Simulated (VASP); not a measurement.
# A slab model of 3 units of Li2O (111) on ZrC(111), part 4 of 4

How does 3 units of Li2O (111) on ZrC(111) behave as a surface?

VASP 6.6.1; PBEsol; plane waves and PAW (Zr_sv, C, Li, O).

So far. Step 3 (Going on with the relaxation): The run ended after 32 ionic steps, 0.033 eV below its first step, once the forces on the free atoms met EDIFFG = -0.03.

### Step 5. The slab in a field, field -0.1

A field across the slab, with the atoms held, gives the electronic response: the dipole changes linearly with the field, and the energy has a linear term from the slab's own dipole and a quadratic one from its polarisability.

INCAR reads:

```
SYSTEM = Li6Zr4C3O3
PREC = Normal
ENCUT = 400
EDIFF = 1E-06
NELM = 120
ISMEAR = -1
SIGMA = 0.1
LREAL = Auto
ALGO = Fast
GGA = PS
NBANDS = 58
LORBIT = 11
LWAVE = .FALSE.
LCHARG = .FALSE.
KPAR = 4
IDIPOL = 3
LDIPOL = .TRUE.
DIPOL = 0.5 0.5 0.529
EFIELD = -0.1
LVHAR = .TRUE.
```

POSCAR reads:

```
Li6Zr4C3O3
1.0
    3.2668333300      0.0000000000      0.0000000000
   -1.6334166600      2.8291606500      0.0000000000
    0.0000000000      0.0000000000     35.4668112194
Zr C Li O
4 3 6 3
Direct
    0.6666666700      0.3333333300      0.2722232416
    0.3333333300      0.6666666700      0.3459011057
    0.0000000000      0.0000000000      0.4195484169
    0.6666666700      0.3333333300      0.4940754125
    0.0000000000      0.0000000000      0.3042313745
    0.6666666700      0.3333333300      0.3830130309
    0.3333333300      0.6666666700      0.4614924928
    0.0000000033      0.9999999967      0.5531655348
    0.3333333333      0.6666666667      0.5855333926
    0.6666666633      0.3333333367      0.6235931409
    0.0000000033      0.9999999967      0.6607518134
    0.3333333333      0.6666666667      0.6982150056
    0.6666666633      0.3333333367      0.7350734066
    0.6666666633      0.3333333367      0.5666658377
    0.3333333333      0.6666666667      0.6411413335
    0.0000000033      0.9999999967      0.7162368979
```

KPOINTS reads:

```
Automatic mesh
0
Gamma
12 12 1
0 0 0
```

The projector-augmented-wave data sets are Zr_sv, C, Li and O (PBE family, release 64).

The run is started by

```sh
mpirun -np 4 vasp_std
```

What it wrote:

```text
[... set-up lines as in an earlier step ...]
 entering main loop
       N       E                     dE             d eps       ncg     rms          rms(c)
DAV:   1     0.654052043557E+03    0.65405E+03   -0.37565E+04  2492   0.107E+03
DAV:   2    -0.557939425157E+02   -0.70985E+03   -0.68617E+03  2670   0.336E+02
DAV:   3    -0.126334757875E+03   -0.70541E+02   -0.69707E+02  3232   0.906E+01
DAV:   4    -0.133229247971E+03   -0.68945E+01   -0.68775E+01  3904   0.235E+01
DAV:   5    -0.133689713403E+03   -0.46047E+00   -0.46041E+00  3256   0.433E+00    0.442E+01
RMM:   6    -0.244430112031E+03   -0.11074E+03   -0.20509E+02  3261   0.306E+01    0.513E+01
RMM:   7    -0.414050021126E+03   -0.16962E+03   -0.15320E+02  3318   0.293E+01    0.343E+01
RMM:   8    -0.190180258748E+03    0.22387E+03   -0.45153E+01  2852   0.175E+01    0.311E+01
RMM:   9    -0.129511823736E+03    0.60668E+02   -0.16258E+01  2944   0.966E+00    0.211E+01
RMM:  10    -0.118695671070E+03    0.10816E+02   -0.61076E+00  2937   0.698E+00    0.140E+01
RMM:  11    -0.132957211606E+03   -0.14262E+02   -0.73624E+00  3334   0.577E+00    0.134E+01
RMM:  12    -0.115176105765E+03    0.17781E+02   -0.37653E+00  3225   0.458E+00    0.607E+00
RMM:  13    -0.114882813630E+03    0.29329E+00   -0.11466E+00  3416   0.258E+00    0.544E+00
RMM:  14    -0.114175362336E+03    0.70745E+00   -0.10868E+00  3371   0.241E+00    0.374E+00
RMM:  15    -0.113848215806E+03    0.32715E+00   -0.37537E-01  3336   0.151E+00    0.313E+00
RMM:  16    -0.113353915148E+03    0.49430E+00   -0.40279E-01  3340   0.160E+00    0.849E-01
RMM:  17    -0.113280923117E+03    0.72992E-01   -0.10712E-01  3697   0.842E-01    0.814E-01
RMM:  18    -0.113215607128E+03    0.65316E-01   -0.61150E-02  3712   0.597E-01    0.423E-01
RMM:  19    -0.113184716672E+03    0.30890E-01   -0.18376E-02  3668   0.373E-01    0.225E-01
RMM:  20    -0.113163748830E+03    0.20968E-01   -0.22450E-02  3771   0.332E-01    0.233E-01
RMM:  21    -0.113160927645E+03    0.28212E-02   -0.55055E-03  3610   0.203E-01    0.226E-01
RMM:  22    -0.113160093865E+03    0.83378E-03   -0.48481E-03  3759   0.158E-01    0.762E-02
RMM:  23    -0.113162382693E+03   -0.22888E-02   -0.22151E-03  3847   0.112E-01    0.787E-02
RMM:  24    -0.113160396835E+03    0.19859E-02   -0.91489E-04  3825   0.769E-02    0.694E-02
RMM:  25    -0.113160663778E+03   -0.26694E-03   -0.63981E-04  3817   0.626E-02    0.354E-02
RMM:  26    -0.113160755377E+03   -0.91599E-04   -0.38914E-04  3779   0.485E-02    0.218E-02
RMM:  27    -0.113160903544E+03   -0.14817E-03   -0.34243E-04  3739   0.366E-02    0.197E-02
RMM:  28    -0.113160967950E+03   -0.64407E-04   -0.17668E-04  3684   0.280E-02    0.160E-02
WARNING in EDDRMM: call to ZHEGV failed, returncode =   6  3     21
RMM:  29    -0.113161033265E+03   -0.65315E-04   -0.10190E-04  3600   0.190E-02    0.126E-02
RMM:  30    -0.113161071681E+03   -0.38416E-04   -0.54074E-05  3307   0.136E-02    0.773E-03
RMM:  31    -0.113161092011E+03   -0.20330E-04   -0.32478E-05  3169   0.110E-02    0.586E-03
RMM:  32    -0.113161107084E+03   -0.15073E-04   -0.14724E-05  2951   0.886E-03    0.528E-03
WARNING in EDDRMM: call to ZHEGV failed, returncode =   6  3     48
RMM:  33    -0.113161110908E+03   -0.38240E-05   -0.11550E-05  2674   0.686E-03    0.419E-03
RMM:  34    -0.113161110904E+03    0.37871E-08   -0.55745E-06  2350   0.537E-03
   1 F= -.11316111E+03 E0= -.11306995E+03  d E =-.182315E+00
```

Wall time 65 s (4 MPI ranks of AMD EPYC 9R14 (Zen 4), shared host); peak memory 1.2 GiB.

From OUTCAR (step 5):

```text
   NELECT =      84.0000    total number of electrons

 dipolmoment           0.000000      0.000000     -0.254522 electrons x Angstroem

 E-fermi :   2.6312

 k-point     1 :       0.0000    0.0000    0.0000
  band No.  band energies     occupation
    ...
     38       0.2932      2.00000
     39       1.3021      2.00000
     40       1.3024      2.00000
     41       2.0471      1.99420
     42       2.6263      1.02461
     43       3.0669      0.02531
     44       3.5270      0.00026
     45       3.5270      0.00026
     46       3.8130      0.00001
     47       4.4881      0.00000
    ...

  Total        1.6921031      1.6921031     -2.5166405      0.0000000      0.0000000     -0.0000000
  in kB        8.2704792      8.2704791    -12.3005641      0.0000000      0.0000000     -0.0000000
  external PRESSURE =       1.4134647 kB  Pullay stress =       0.0000000 kB

 POSITION                                       TOTAL-FORCE (eV/Angst)
 -----------------------------------------------------------------------------------
      1.63342      0.94305      9.65489        -0.000000      0.000000      0.023102
     -0.00000      1.88611     12.26801         0.000000      0.000000     -0.022872
      0.00000      0.00000     14.88004         0.000000      0.000000      0.014653
      1.63342      0.94305     17.52328        -0.000000      0.000000     -0.013150
      0.00000      0.00000     10.79012         0.000000      0.000000      0.000798
      1.63342      0.94305     13.58425         0.000000     -0.000000     -0.007050
     -0.00000      1.88611     16.36767         0.000000      0.000000     -0.006443
     -1.63342      2.82916     19.61902         0.000000      0.000000      0.016791
      0.00000      1.88611     20.76700        -0.000000     -0.000000     -0.013712
      1.63342      0.94305     22.11686         0.000000      0.000000     -0.011456
     -1.63342      2.82916     23.43476        -0.000000      0.000000     -0.023187
      0.00000      1.88611     24.76346         0.000000      0.000000     -0.006361
      1.63342      0.94305     26.07071         0.000000      0.000000     -0.013366
      1.63342      0.94305     20.09783         0.000000     -0.000000      0.020820
      0.00000      1.88611     22.73924         0.000000      0.000000      0.023299
     -1.63342      2.82916     25.40264        -0.000000      0.000000      0.018135
 -----------------------------------------------------------------------------------
    total drift:                               -0.000217     -0.000210     -0.003168

  FREE ENERGIE OF THE ION-ELECTRON SYSTEM (eV)
  ---------------------------------------------------
  free  energy   TOTEN  =      -113.1611109043 eV

  energy  without entropy=     -112.9787954330  energy(sigma->0) =     -113.06995317

 vacuum level on the upper side and lower side of the slab         4.985         6.506

[... 8 parts as in an earlier step ...]

[... 9 further parts left out ...]
```

Numbers from this step:

| Quantity | Value |
| --- | --- |
| electronic cycles | 34 |
| free energy (TOTEN) | -113.1611 eV |
| energy at zero smearing | -113.0700 eV |
| Fermi energy | 2.631 eV |
| dipole moment | 0, 0, -0.2545 e·Å |

The planar average of the electrostatic potential oscillates, so the rows of the table below give means over windows of 2 Å about each position, cut where the curve ends. Its maxima inside the range that stand out by 2 % of the span (Å: eV): 6.1: 4.31, 11.3: -4.61, 13.6: -5.90, 15.9: -4.34, 18.9: -0.516, 21.5: -1.74, 24.1: -1.60. Its minima: 9.7: -17.7, 12.3: -17.3, 14.9: -17.3, 17.5: -17.4, 20.1: -8.79, 22.7: -7.72, 25.3: -7.48.

Zero at the Fermi level. Planar average of the electrostatic potential against height; means over each step:

| height (Å) | planar average of the electrostatic potential (eV) |
| --- | --- |
| 0 | 2.46 |
| 2 | 3.89 |
| 4 | 4.14 |
| 6 | 4.27 |
| 8 | 1.13 |
| 10 | -12.4 |
| 12 | -11.3 |
| 14 | -9.78 |
| 16 | -8.77 |
| 18 | -9.83 |
| 20 | -5.20 |
| 22 | -4.29 |
| 24 | -3.18 |
| 26 | -3.92 |
| 28 | 1.10 |
| 30 | 1.70 |
| 32 | 1.94 |
| 34 | 2.15 |

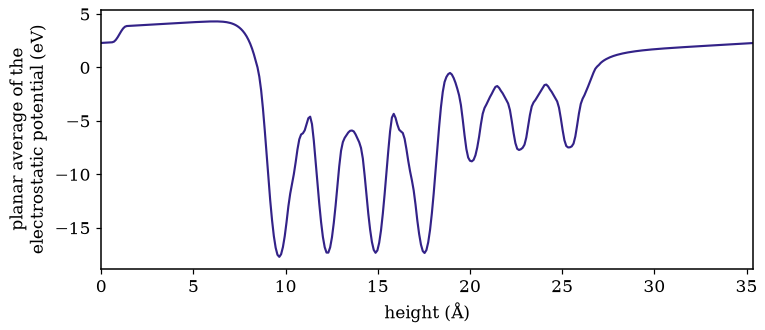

Planar average of the electrostatic potential, plotted against height.

Energy at zero smearing: -113.06995 eV.

### Step 6. The slab in a field, field 0.1

INCAR, as its differences from that of step 5:

```diff
@@ -18,3 +18,3 @@
 DIPOL = 0.5 0.5 0.529
-EFIELD = -0.1
+EFIELD = 0.1
 LVHAR = .TRUE.
```

POSCAR is that of step 5.

KPOINTS is that of step 5.

The run is started by

```sh
mpirun -np 4 vasp_std
```

What it wrote:

```text
[... set-up lines as in an earlier step ...]
 entering main loop
       N       E                     dE             d eps       ncg     rms          rms(c)
DAV:   1     0.653564482419E+03    0.65356E+03   -0.37122E+04  2460   0.107E+03
DAV:   2    -0.581318813388E+02   -0.71170E+03   -0.68560E+03  2688   0.335E+02
DAV:   3    -0.129431754122E+03   -0.71300E+02   -0.70356E+02  3112   0.920E+01
DAV:   4    -0.136855535867E+03   -0.74238E+01   -0.74038E+01  3928   0.248E+01
DAV:   5    -0.137399308503E+03   -0.54377E+00   -0.54371E+00  3392   0.474E+00    0.429E+01
RMM:   6    -0.431495664439E+03   -0.29410E+03   -0.21497E+02  3580   0.463E+01    0.569E+01
RMM:   7    -0.241279232624E+03    0.19022E+03   -0.89322E+01  3196   0.217E+01    0.313E+01
RMM:   8    -0.231041087084E+03    0.10238E+02   -0.11146E+02  3246   0.202E+01    0.330E+01
RMM:   9    -0.133105511627E+03    0.97936E+02   -0.20390E+01  3049   0.112E+01    0.229E+01
RMM:  10    -0.124561031214E+03    0.85445E+01   -0.14899E+01  3297   0.844E+00    0.173E+01
RMM:  11    -0.125457463289E+03   -0.89643E+00   -0.12489E+01  3228   0.763E+00    0.132E+01
RMM:  12    -0.118248719703E+03    0.72087E+01   -0.51011E+00  3303   0.551E+00    0.851E+00
RMM:  13    -0.114910195726E+03    0.33385E+01   -0.26239E+00  3407   0.372E+00    0.570E+00
RMM:  14    -0.113894405245E+03    0.10158E+01   -0.11999E+00  3575   0.241E+00    0.446E+00
RMM:  15    -0.113576432699E+03    0.31797E+00   -0.33567E-01  3550   0.154E+00    0.246E+00
RMM:  16    -0.113623875265E+03   -0.47443E-01   -0.50460E-01  3561   0.195E+00    0.251E+00
RMM:  17    -0.114608613640E+03   -0.98474E+00   -0.52202E-01  3407   0.158E+00    0.441E+00
RMM:  18    -0.113561367757E+03    0.10472E+01   -0.81256E-02  3383   0.853E-01    0.276E+00
RMM:  19    -0.113261885389E+03    0.29948E+00   -0.12057E-01  3686   0.834E-01    0.139E+00
RMM:  20    -0.113205810947E+03    0.56074E-01   -0.36521E-02  3758   0.483E-01    0.120E+00
RMM:  21    -0.113207852056E+03   -0.20411E-02   -0.85251E-02  3843   0.578E-01    0.110E+00
RMM:  22    -0.113151336096E+03    0.56516E-01   -0.30625E-02  3694   0.401E-01    0.274E-01
RMM:  23    -0.113150873049E+03    0.46305E-03   -0.83162E-03  3712   0.237E-01    0.316E-01
RMM:  24    -0.113144701273E+03    0.61718E-02   -0.33602E-03  3808   0.153E-01    0.164E-01
WARNING in EDDRMM: call to ZHEGV failed, returncode =   6  3     42
RMM:  25    -0.113141006815E+03    0.36945E-02   -0.21930E-03  3849   0.118E-01    0.121E-01
RMM:  26    -0.113138979098E+03    0.20277E-02   -0.15584E-03  3748   0.983E-02    0.242E-01
RMM:  27    -0.113133819721E+03    0.51594E-02   -0.18511E-03  3865   0.997E-02    0.767E-02
RMM:  28    -0.113133985453E+03   -0.16573E-03   -0.47399E-04  3769   0.601E-02    0.105E-01
RMM:  29    -0.113133499730E+03    0.48572E-03   -0.27664E-04  3840   0.449E-02    0.342E-02
RMM:  30    -0.113133491515E+03    0.82147E-05   -0.11519E-04  3685   0.308E-02    0.183E-02
RMM:  31    -0.113133512198E+03   -0.20683E-04   -0.80637E-05  3702   0.236E-02    0.187E-02
RMM:  32    -0.113133521461E+03   -0.92633E-05   -0.82090E-05  3526   0.202E-02    0.687E-03
RMM:  33    -0.113133544073E+03   -0.22612E-04   -0.67017E-05  3383   0.157E-02    0.154E-02
RMM:  34    -0.113133544129E+03   -0.55858E-07   -0.33987E-05  3126   0.112E-02    0.995E-03
RMM:  35    -0.113133548881E+03   -0.47525E-05   -0.24026E-05  3049   0.974E-03    0.782E-03
RMM:  36    -0.113133553535E+03   -0.46538E-05   -0.17619E-05  2686   0.746E-03    0.488E-03
RMM:  37    -0.113133559114E+03   -0.55787E-05   -0.13919E-05  2524   0.627E-03    0.407E-03
RMM:  38    -0.113133561196E+03   -0.20817E-05   -0.65339E-06  2158   0.493E-03    0.356E-03
RMM:  39    -0.113133563499E+03   -0.23033E-05   -0.45591E-06  2236   0.436E-03    0.265E-03
RMM:  40    -0.113133564351E+03   -0.85180E-06   -0.13878E-06  1896   0.342E-03
   1 F= -.11313356E+03 E0= -.11304135E+03  d E =-.184435E+00
```

Elapsed: 79 s, on 4 MPI ranks; peak memory 1.2 GiB.

From OUTCAR (step 6):

```text
   NELECT =      84.0000    total number of electrons

 dipolmoment           0.000000      0.000000     -0.018794 electrons x Angstroem

 E-fermi :   2.6026

 k-point     1 :       0.0000    0.0000    0.0000
  band No.  band energies     occupation
    ...
     38       0.2641      2.00000
     39       1.2724      2.00000
     40       1.2726      2.00000
     41       2.0564      1.99154
     42       2.5446      1.28216
     43       3.0401      0.02488
     44       3.4975      0.00026
     45       3.4975      0.00026
     46       3.7855      0.00001
     47       4.4579      0.00000
    ...

  Total        1.6834162      1.6834162     -2.4950118      0.0000000      0.0000000      0.0000000
  in kB        8.2280202      8.2280202    -12.1948496      0.0000000      0.0000000      0.0000000
  external PRESSURE =       1.4203969 kB  Pullay stress =       0.0000000 kB

 POSITION                                       TOTAL-FORCE (eV/Angst)
 -----------------------------------------------------------------------------------
      1.63342      0.94305      9.65489         0.000000      0.000000      0.025710
     -0.00000      1.88611     12.26801        -0.000000      0.000000     -0.024003
      0.00000      0.00000     14.88004         0.000000      0.000000      0.014636
      1.63342      0.94305     17.52328         0.000000      0.000000     -0.011110
      0.00000      0.00000     10.79012         0.000000      0.000000     -0.001400
      1.63342      0.94305     13.58425         0.000000     -0.000000     -0.005099
     -0.00000      1.88611     16.36767         0.000000     -0.000000     -0.003722
     -1.63342      2.82916     19.61902        -0.000000      0.000000      0.023931
      0.00000      1.88611     20.76700        -0.000000      0.000000      0.001942
      1.63342      0.94305     22.11686         0.000000     -0.000000      0.006229
     -1.63342      2.82916     23.43476         0.000000      0.000000     -0.006545
      0.00000      1.88611     24.76346        -0.000000      0.000000      0.009879
      1.63342      0.94305     26.07071        -0.000000     -0.000000      0.003846
      1.63342      0.94305     20.09783        -0.000000      0.000000     -0.008945
      0.00000      1.88611     22.73924         0.000000     -0.000000     -0.011891
     -1.63342      2.82916     25.40264        -0.000000      0.000000     -0.013458
 -----------------------------------------------------------------------------------
    total drift:                               -0.000216     -0.000208     -0.007152

  FREE ENERGIE OF THE ION-ELECTRON SYSTEM (eV)
  ---------------------------------------------------
  free  energy   TOTEN  =      -113.1335643506 eV

  energy  without entropy=     -112.9491295856  energy(sigma->0) =     -113.04134697

 vacuum level on the upper side and lower side of the slab         3.815         7.652

[... 8 parts as in an earlier step ...]

[... 9 further parts left out ...]
```

This step gave:

```yaml
electronic_cycles: 40
free_energy_toten: -113.1336 eV
energy_at_zero_smearing: -113.0413 eV
fermi_energy: 2.603 eV
dipole_moment: 0, 0, -0.01879 e·Å
```

The planar average of the electrostatic potential oscillates, so the rows of the table below give means over windows of 5 Å about each position, cut where the curve ends. Its maxima inside the range that stand out by 2 % of the span (Å: eV): 1.4: 5.05, 11.3: -4.61, 13.6: -5.90, 15.9: -4.34, 18.9: -0.516, 21.5: -1.70, 24.1: -1.51. Its minima: 9.7: -17.7, 12.3: -17.3, 14.9: -17.3, 17.5: -17.4, 20.1: -8.77, 22.7: -7.66, 25.3: -7.38.

Zero at the Fermi level. The planar average of the electrostatic potential by height; means over each step:

| height (Å) | planar average of the electrostatic potential (eV) |
| --- | --- |
| 0 | 3.52 |
| 5 | 4.62 |
| 10 | -8.25 |
| 15 | -10.2 |
| 20 | -5.43 |
| 25 | -3.42 |
| 30 | 1.58 |
| 35 | 1.42 |

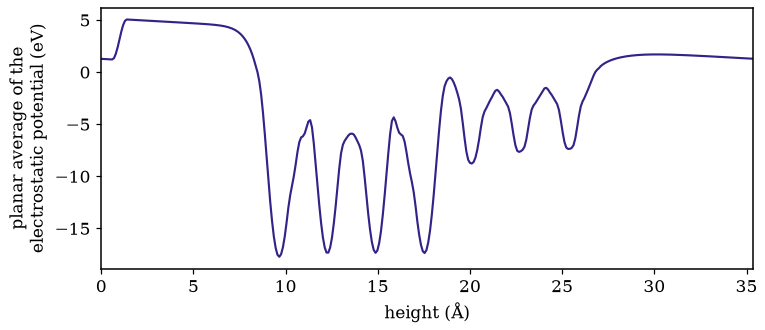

Planar average of the electrostatic potential against height.

Energy at zero smearing: -113.04135 eV.

### Step 7. Putting the energies together

This step: slab, PBEsol; plane waves and PAW (VASP 6.6.1).

No new run; the numbers come from the runs before.

This step gave:

| Property | Result |
| --- | --- |
| polarisability per area of the slab or monolayer | 1.836 Å |

VASP counts both for electrons: a positive EFIELD is a field along -c, and a positive dipole, in electrons times A, points along -c. Field, by row:

| EFIELD (eV/Å) | dipole along z (e Å) | energy change (eV) |
| --- | --- | --- |
| -0.1 | -0.2545 | -0.02024 |
| 0 | -0.1382 | 0 |
| 0.1 | -0.01879 | 0.008362 |

The polarisability is the slope of the dipole against the field, as a volume for each unit of area.

### Step 8. What came out

```
work function of the clean slab                  : 1.74 eV
polarisability per area of the slab or monolayer : 1.84 Å
```

The work function is 1.74 eV at the upper face and 4.46 eV at the lower. The atom that ends on top (Li) moved inwards by 0.40 Å, counted from the mean of all atoms. The program warned about the flatness of the vacuum, which adds doubt to these levels. The cell in the plane was kept as given and was not relaxed here.

[Lines on the potential files, build, host, timing and source positions are cut from VASP's logs without a mark.]

[Logs are printed without paths, hosts, clocks, repeated set-up lines and the standing remarks that a program may print on its own settings, such as how far it seeks lower states.]

[Hosts, paths, dates, database ids (printed as entryN), source tags and the programs' standing remarks are cut or masked in the printed files.]

[Runs that stopped without an error message from VASP are left out.]

[In band tables of VASP the shares of atoms and orbitals are scaled to a sum of 1 inside the atoms' spheres.]
